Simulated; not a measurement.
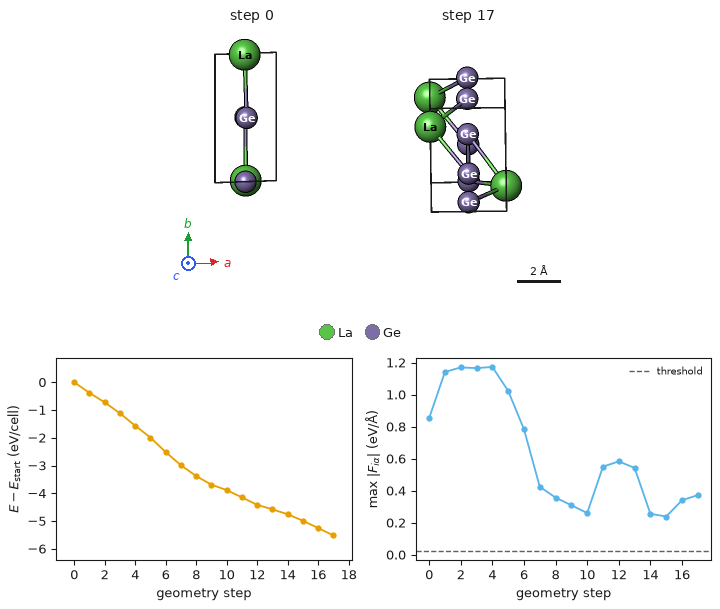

First and last geometry of a relaxation of a crystal of LaGe₂ (a generated structure, set up in P1) (coarse preliminary run), with the history of the run. The picture is a ball-and-stick view of the cell of the calculation, seen along the c axis.

All numbers below come from an electronic-structure code, DFT PBE, scalar-relativistic, plane waves, PAW. Set-up: plane-wave cutoff 420 eV; k-point mesh 8 × 4 × 2; occupations gaussian; smearing width 0.2 eV; no spin polarisation; cell and atoms relaxed; force threshold 0.025 eV/Å; at most 60 steps.

What do the curves and the structures tell?

Answer. The run was cut off at its time limit before the relaxation converged, so the last structure is only a point on the way. Over 17 geometry steps the energy falls by 5.520 eV per cell of the calculation. Largest force component: 0.85 eV/Å at the start, 0.37 eV/Å at the end. The pressure goes from 0.67 to −0.39 GPa. The atom that moves furthest relative to the cell is a La atom (1.91 Å along [−3 −1 0]). By element the largest moves are La 1.91 Å, Ge 1.04 Å. The drawn cell changes as follows: a 2.906 → 3.567 Å (+22.7 %), b 6.095 → 4.977 Å (−18.3 %), c 11.896 → 9.621 Å (−19.1 %), α 90.9° → 107.5°, γ 88.0° → 90.0°; the volume changes by −22.6 %. Among the contacts that change: Ge–Ge 4.251 → 2.509 Å, Ge–Ge 4.226 → 2.572 Å, Ge–La 4.217 → 3.099 Å, Ge–La 4.155 → 3.084 Å. New bonds form: Ge–La (4.12 → 3.08 Å), Ge–La (4.19 → 3.13 Å), Ge–La (4.22 → 3.10 Å). Bond angles that change, for instance: Ge–La–Ge 176.9° → 94.4°, Ge–La–Ge 178.9° → 100.8°, La–Ge–La 178.9° → 100.8°. The space group stays P1 (No. 1). Cost: 9.6 min on 1 thread of Intel(R) Xeon(R) Platinum 8259CL CPU @ 2.50GHz (Skylake/Cascade Lake) (shared host), peak memory 0.61 GiB.

| step | E − E(0), meV/atom | largest force component, eV/Å | pressure, GPa | volume, Å³/atom |
| --- | --- | --- | --- | --- |
| 0 | 0.00 | 0.8532 | 0.67 | 35.090 |
| 1 | -63.48 | 1.1417 | -0.17 | 35.651 |
| 2 | -120.69 | 1.1699 | -0.54 | 35.877 |
| 3 | -186.25 | 1.1657 | -0.82 | 35.927 |
| 4 | -260.80 | 1.1730 | -1.10 | 35.769 |
| 5 | -332.01 | 1.0237 | -1.36 | 35.423 |
| 6 | -419.17 | 0.7840 | -1.62 | 34.607 |
| 7 | -498.46 | 0.4247 | -1.57 | 33.628 |
| 8 | -563.06 | 0.3571 | -1.05 | 32.322 |
| 9 | -615.26 | 0.3091 | -0.06 | 30.855 |
| 10 | -647.43 | 0.2609 | 0.05 | 30.249 |
| 11 | -691.37 | 0.5503 | 0.26 | 29.609 |
| 12 | -736.05 | 0.5833 | 0.69 | 29.249 |
| 13 | -763.28 | 0.5424 | 1.71 | 29.013 |
| 14 | -792.83 | 0.2561 | -0.06 | 29.758 |
| 15 | -831.79 | 0.2388 | -0.77 | 29.364 |
| 16 | -875.35 | 0.3404 | -1.09 | 28.560 |
| 17 | -919.97 | 0.3729 | -0.39 | 27.150 |
